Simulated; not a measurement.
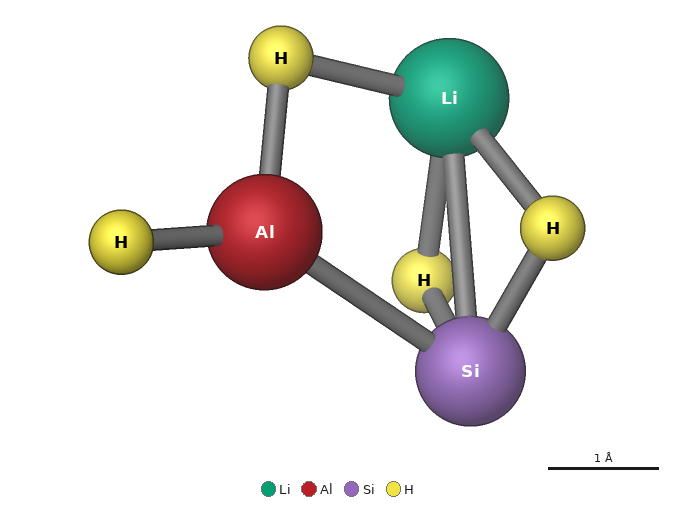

A ball-and-stick model of a molecule. Every bond is drawn as one stick, whatever its order.

The computed structure is the end point of a PBE0-D4/def2-TZVP optimisation. No frequency run is at hand to confirm it as a minimum.

Identify the structure.

It has 7 atoms: 1 aluminium, 4 hydrogen, 1 lithium and 1 silicon (AlH₄LiSi). This geometry has Cs symmetry. Coordination, clear cases only: 1 Al trigonal planar.

Cost: the PBE0-D4/def2-TZVP run behind this (7 atoms in its input) took 12 s of wall time on 2 threads of Arm Neoverse V1. The host was shared with other jobs. The program was a development build.
